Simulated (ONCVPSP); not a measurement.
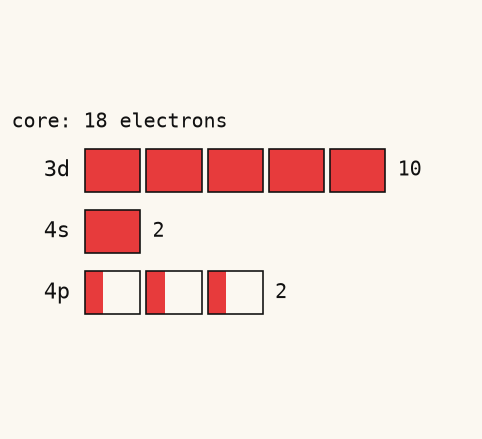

Fig. 1: The valence shells of the reference configuration: a box for each of the 2l + 1 orbitals, shaded by the share of the shell that is filled, with the electron count at the right.

## Run report: Ge, pseudopotential generation

Germanium (Ge, Z = 32), core [Ar], reference valence 3d10 4s2 4p2, valence charge 14. Computed at this level: ONCV potential, LDA (Perdew-Zunger), non-relativistic, made with ONCVPSP 4.0.1.

**Key numbers**

- outcome: generated, with a ghost state
- cutoffs needed: 159 Ha and 178 Ha (the cutoffs at which the residual kinetic energy of the hardest occupied pseudo-wave falls to 1 and 0.1 mHa per electron)
- ghost test: GHOST(-) flagged for s at -357.6 eV; GHOST(+) flagged for p at 21.2 eV
- largest excitation error: -373 meV (all-electron minus pseudo) for 3d9 4s2 4p2, out of 4 test configurations
- rms error of d²Exc/dni dnj: 7.46 mHa without and 3.54 mHa with the model core
- range over which the phases arctan(r R′/R) at the test radius agree within 0.05 rad (a looser test near the poles than one of phase shifts): s: up to about 1.5 Ha; p: up to about 0.7 Ha; d: over the whole range computed; f: not judged, local potential alone
- hardware: 1 CPU thread, shared host
- wall time: 3.2 s

**Remarks**

The potential has a bound ghost state, so it can't be used as it stands. An excitation error of 373 meV in its own tests makes this a poorly transferable potential.

**Input file**
```
# ATOM AND REFERENCE CONFIGURATION
# atsym  z   nc   nv     iexc    psfile
  Ge 32.00    5    3        3      upf
#
#   n    l    f
    1    0    2.00
    2    0    2.00
    2    1    6.00
    3    0    2.00
    3    1    6.00
    3    2   10.00
    4    0    2.00
    4    1    2.00
#
# PSEUDOPOTENTIAL AND OPTIMIZATION
# lmax
    2
#
#   l,   rc,      ep,       ncon, nbas, qcut
    0    1.95    0.00    4    8    4.20
    1    1.75    0.00    5    8    4.20
    2    0.75    0.00    3    8   20.10
#
# LOCAL POTENTIAL
# lloc, lpopt,  rc(5),   dvloc0
    4    3    0.60    0.00
#
# VANDERBILT-KLEINMAN-BYLANDER PROJECTORs
# l, nproj, debl
    0    1    1.10
    1    2    1.90
    2    3    1.50
#
# MODEL CORE CHARGE
# icmod, fcfact, rcfact
    2    0.40    1.15
#
# LOG DERIVATIVE ANALYSIS
# epsh1, epsh2, depsh
   -3.00    5.00    0.02
#
# OUTPUT GRID
# rlmax, drl
    6.00    0.01
#
# TEST CONFIGURATIONS
# ncnf
    4
# nvcnf
#   n    l    f
    3
    3    2   10.00
    4    0    2.00
    4    1    1.00
#
    3
    3    2   10.00
    4    0    2.00
    4    1    0.00
#
    3
    3    2   10.00
    4    0    1.00
    4    1    0.00
#
    3
    3    2    9.00
    4    0    2.00
    4    1    2.00
#
```

The log's header says scalar-relativistic, as this program prints it for non-relativistic runs too.

Run as:
```bash
oncvpspnr.x < Ge.dat > Ge.out
```

**The program's output (extracts)**
```
ONCVPSP  (Optimized Norm-Conservinng Vanderbilt PSeudopotential)
scalar-relativistic version 4.0.1

#   n    l    f        energy (Ha)
    1    0    2.00    -3.9629310E+02
    2    0    2.00    -4.9055275E+01
    2    1    6.00    -4.3720235E+01
    3    0    2.00    -5.9610371E+00
    3    1    6.00    -4.1943910E+00
    3    2   10.00    -1.1168881E+00
    4    0    2.00    -4.2662732E-01
    4    1    2.00    -1.5010864E-01

Reference configufation results
  iterations    26
  all-electron total energy (Ha)   -2.07379002D+03

Begin loop to  construct optimized pseudo wave functions
and semi-local pseudopoentials for all angular momenta

Calculating optimized projector #   1

 for l=   0

    Fraction of norm inside rc  0.463110
    Optimizing pswf for qcut=   4.20 a_B^-1,  ecut=   8.82 Ha
    Residual kinetic energy error=  2.97D-04 Ha

    Energy error per electron        Cutoff
         Ha          eV             Ha
         0.01000     0.27211        5.23
         0.00100     0.02721        7.59
         0.00010     0.00272       16.38
         0.00001     0.00027       43.31

   Wellstate for l =  1  n =  6
     eigenvalue =   1.7499
     asymptotic potential =   2.2499
     half-point radius =  4.4514

Calculating optimized projector #   1

 for l=   1

    Fraction of norm inside rc  0.163821
    Optimizing pswf for qcut=   4.20 a_B^-1,  ecut=   8.82 Ha
    Residual kinetic energy error=  3.85D-04 Ha

    Energy error per electron        Cutoff
         Ha          eV             Ha
         0.01000     0.27211        1.88
         0.00100     0.02721        6.63
         0.00010     0.00272       46.08
         0.00001     0.00027       61.87

Calculating optimized projector #   2

 for l=   1

    Fraction of norm inside rc  0.116225
    Optimizing pswf for qcut=   4.20 a_B^-1,  ecut=   8.82 Ha
    Residual kinetic energy error=  1.62D-02 Ha

    Energy error per electron        Cutoff
         Ha          eV             Ha
         0.01000     0.27211       17.90
         0.00100     0.02721       71.17
         0.00010     0.00272       84.59
         0.00001     0.00027       93.05

   Wellstate for l =  2  n =  4
     eigenvalue =   0.3831
     asymptotic potential =   0.8831
     half-point radius =  4.6569

   Wellstate for l =  2  n =  5
     eigenvalue =   1.8831
     asymptotic potential =   2.3831
     half-point radius =  3.3760

Calculating optimized projector #   1

 for l=   2

    Fraction of norm inside rc  0.609515
    Optimizing pswf for qcut=  20.09 a_B^-1,  ecut= 201.83 Ha
    Residual kinetic energy error=  3.79D-06 Ha

    Energy error per electron        Cutoff
         Ha          eV             Ha
         0.01000     0.27211      134.92
         0.00100     0.02721      159.24
         0.00010     0.00272      178.11
         0.00001     0.00027      193.86

Calculating optimized projector #   2

 for l=   2

    Fraction of norm inside rc  0.027022
    Optimizing pswf for qcut=  20.09 a_B^-1,  ecut= 201.83 Ha
    Residual kinetic energy error=  2.95D-07 Ha

    Energy error per electron        Cutoff
         Ha          eV             Ha
         0.01000     0.27211       97.95
         0.00100     0.02721      131.37
         0.00010     0.00272      157.50
         0.00001     0.00027      177.65

Calculating optimized projector #   3

 for l=   2

    Fraction of norm inside rc  0.037531
    Optimizing pswf for qcut=  20.09 a_B^-1,  ecut= 201.83 Ha
    Residual kinetic energy error=  8.89D-07 Ha

    Energy error per electron        Cutoff
         Ha          eV             Ha
         0.01000     0.27211      109.81
         0.00100     0.02721      141.71
         0.00010     0.00272      165.99
         0.00001     0.00027      185.31

Construct Vanderbilt / Kleinmman-Bylander projectors

B matrix Hermiticity error, ll=   1
   1   2    6.5815E-09

  Orthonormal projector coefficients  1.9536E+01  3.1790E+00

B matrix Hermiticity error, ll=   2
   1   2    7.2707E-10
   1   3   -7.3591E-10
   2   3    1.2945E-11

  Orthonormal projector coefficients -3.5389E+01 -1.5414E+01 -3.3254E+00

Model core correction analysis
  based on d2Exc/dn_idn_j

d2excae - all-electron derivatives

   -3.261522D-02   -5.946597D-03   -2.965216D-03
   -5.946113D-03   -2.879512D-02   -2.299971D-02
   -2.965245D-03   -2.299955D-02   -2.440048D-02

d2excps - pseudofunction derivatives with no core correction

   -5.492886D-02   -6.763504D-03   -3.155924D-03
   -6.763141D-03   -2.978524D-02   -2.354762D-02
   -3.155752D-03   -2.354727D-02   -2.469292D-02

rms 2nd derivative error    7.460802E-03

amplitude prefactor, scale prefactor
    2.1501    1.5850

d2excps - pseudofunction derivatives with core correction

   -4.322891D-02   -5.828800D-03   -2.785420D-03
   -5.828276D-03   -2.917678D-02   -2.328602D-02
   -2.785175D-03   -2.328559D-02   -2.457888D-02

rms 2nd derivative error    3.544705E-03

Pseudoatom total energy  -94.258467

Diagnostic tests using Vanderbilt-Kleinman-Bylander pseudopotentials
  1 or more projectors used as specified by nproj input data

   l    rcore       rmatch      e in        delta e   norm test  slope test

   0   1.9546014   2.0139473  -0.4266273   0.0000000   1.0000000   1.0000000

   1   1.7550704   1.8083582  -0.1501086   0.0000000   1.0000000   1.0000000
   1   1.7550704   1.8083582   1.7498914  -0.0000000   1.0000000   1.0000000

   2   0.7505529   0.7733413  -1.1168881  -0.0000542   0.9999918   0.9999505
   2   0.7505529   0.7733413   0.3831119  -0.0000520   0.9999889   0.9999889
   2   0.7505529   0.7733413   1.8831119  -0.0000215   0.9999911   0.9999911

 Testing for bound ghosts
   n   l    E NL Schr. Eq   E Basis Diag.   E Cutoff

       0                      -13.141703     48.97  WARNING - GHOST(-)
   1   0       -0.426627       -0.424564     48.97

   2   1       -0.150109       -0.120647     97.44

   3   2       -1.116942       -1.092748    786.11

 Testing for highly-localized positive-energy ghosts
       l    <radius>/rc     E Basis Diag.   E Cutoff

       1        0.299366        0.779477     97.44  WARNING - GHOST(+)

Test configuration 0

   n   l     f        eae           eps        diff
   1   0  2.0000 -396.29309645
   2   0  2.0000  -49.05527500
   2   1  6.0000  -43.72023497
   3   0  2.0000   -5.96103709
   3   1  6.0000   -4.19439095
   3   2 10.0000   -1.11688812   -1.11694234   -5.42D-05
   4   0  2.0000   -0.42662732   -0.42662732    5.31D-09
   4   1  2.0000   -0.15010864   -0.15010864    0.00D+00

    Total energies and differences
      AE_ref= -2.07379002D+03  AE_tst= -2.07379002D+03  dif=  0.00D+00
      PS_ref= -9.42584671D+01  PS_tst= -9.42584671D+01  dif= -1.42D-14
      PSP excitation error=  1.42D-14

Test configuration 1

   n   l     f        eae           eps        diff
   1   0  2.0000 -396.62939678
   2   0  2.0000  -49.38863982
   2   1  6.0000  -44.05401673
   3   0  2.0000   -6.29413843
   3   1  6.0000   -4.52746974
   3   2 10.0000   -1.44910354   -1.44692989    2.17D-03
   4   0  2.0000   -0.72592487   -0.72579191    1.33D-04
   4   1  1.0000   -0.42236049   -0.42227653    8.40D-05

    Total energies and differences
      AE_ref= -2.07379002D+03  AE_tst= -2.07350835D+03  dif=  2.82D-01
      PS_ref= -9.42584671D+01  PS_tst= -9.39768260D+01  dif=  2.82D-01
      PSP excitation error=  3.32D-05

Test configuration 2

   n   l     f        eae           eps        diff
   1   0  2.0000 -397.03944565
   2   0  2.0000  -49.79223371
   2   1  6.0000  -44.45848737
   3   0  2.0000   -6.69672312
   3   1  6.0000   -4.92993938
   3   2 10.0000   -1.84961765   -1.84300759    6.61D-03
   4   0  2.0000   -1.07171017   -1.07136019    3.50D-04

    Total energies and differences
      AE_ref= -2.07379002D+03  AE_tst= -2.07293055D+03  dif=  8.59D-01
      PS_ref= -9.42584671D+01  PS_tst= -9.33992128D+01  dif=  8.59D-01
      PSP excitation error=  2.11D-04

Test configuration 3

   n   l     f        eae           eps        diff
   1   0  2.0000 -397.56402825
   2   0  2.0000  -50.30479380
   2   1  6.0000  -44.97218557
   3   0  2.0000   -7.20911836
   3   1  6.0000   -5.44176873
   3   2 10.0000   -2.35653886   -2.34490045    1.16D-02
   4   0  1.0000   -1.47946012   -1.47962584   -1.66D-04

    Total energies and differences
      AE_ref= -2.07379002D+03  AE_tst= -2.07165659D+03  dif=  2.13D+00
      PS_ref= -9.42584671D+01  PS_tst= -9.21254298D+01  dif=  2.13D+00
      PSP excitation error=  3.95D-04

Test configuration 4

   n   l     f        eae           eps        diff
   1   0  2.0000 -397.08680300
   2   0  2.0000  -49.88916003
   2   1  6.0000  -44.55040858
   3   0  2.0000   -6.70651409
   3   1  6.0000   -4.93358521
   3   2  9.0000   -1.83589528   -1.86390952   -2.80D-02
   4   0  2.0000   -0.82755658   -0.82514941    2.41D-03
   4   1  2.0000   -0.49201360   -0.48870174    3.31D-03

    Total energies and differences
      AE_ref= -2.07379002D+03  AE_tst= -2.07232513D+03  dif=  1.46D+00
      PS_ref= -9.42584671D+01  PS_tst= -9.27798480D+01  dif=  1.48D+00
      PSP excitation error= -1.37D-02
```

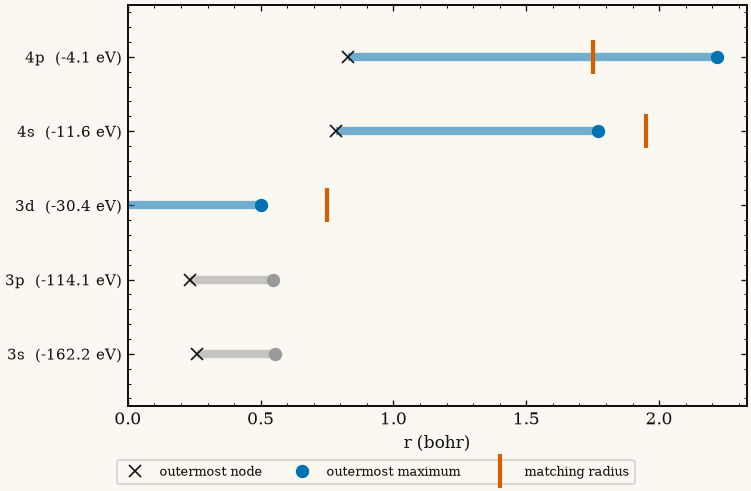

Fig. 2: Outer shells of the all-electron reference atom: each bar runs from the outermost node (or the nucleus) to the outermost maximum of u(r); the tick is the radius chosen for the pseudo-wave. Shells without a tick have no pseudo-wave of their own. Levels, nodes and maxima are from ld1.x, non-relativistic.

- Radii against the shells: 3d: 0.75 bohr, outside the maximum; 4s: 1.95 bohr, outside the maximum; 4p: 1.75 bohr, between node and maximum.

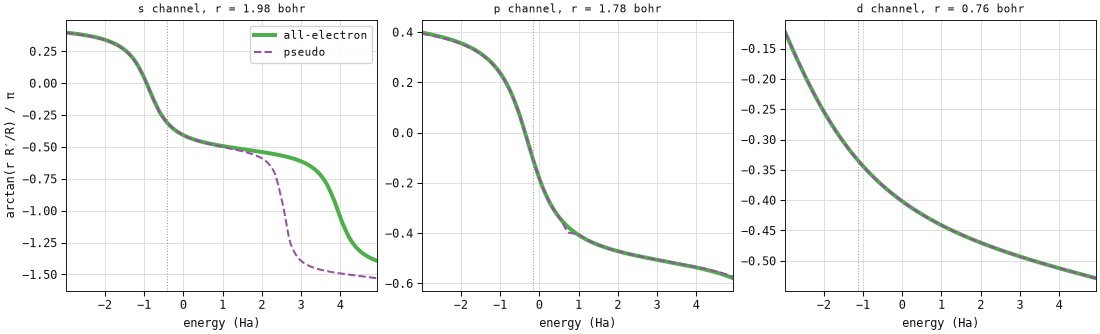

Fig. 3: Unwrapped phase arctan(r R′/R) in units of π against energy, all-electron (solid) and pseudo (dashed); the pseudo phase is matched to the all-electron one at the reference energy. Here R(r) is the radial function. The dotted line marks the reference energy of the channel. Not drawn: f: not judged.

- Range over which the phases agree within 0.05 rad: s: up to about 1.5 Ha; p: up to about 0.7 Ha; d: over the whole range drawn.
- Poles, where the radial function vanishes at the test radius: s: all-electron at 1.1 Ha, pseudo at 1.0 and 4.2 Ha; p: all-electron at 2.8 Ha, pseudo at 2.8 Ha; d: all-electron at 3.4 Ha, pseudo at 3.4 Ha. The potential isn't sound: its ghost test gives GHOST(-) flagged for s at -357.6 eV; GHOST(+) flagged for p at 21.2 eV.

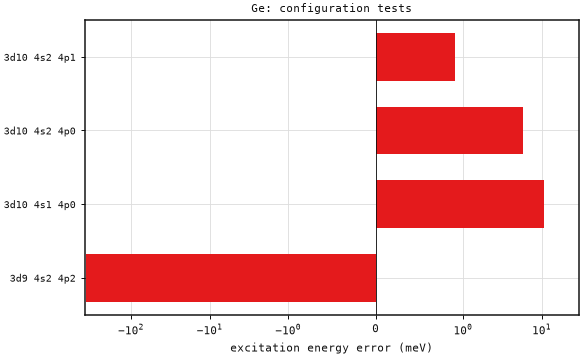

Fig. 4: Errors, all-electron minus pseudo, of the energies of valence configurations relative to the unpolarised reference 3d10 4s2 4p2.

- Worst configuration: 3d9 4s2 4p2 (charge +1): the error is -373 meV on an all-electron energy of +39.86 eV relative to the reference, or 0.94 %.
- Errors in meV: 3d10 4s2 4p1: +0.9; 3d10 4s2 4p0: +5.7; 3d10 4s1 4p0: +11; 3d9 4s2 4p2: -373.
- Configurations within 10 meV and within 50 meV: 2 and 3 of 4.
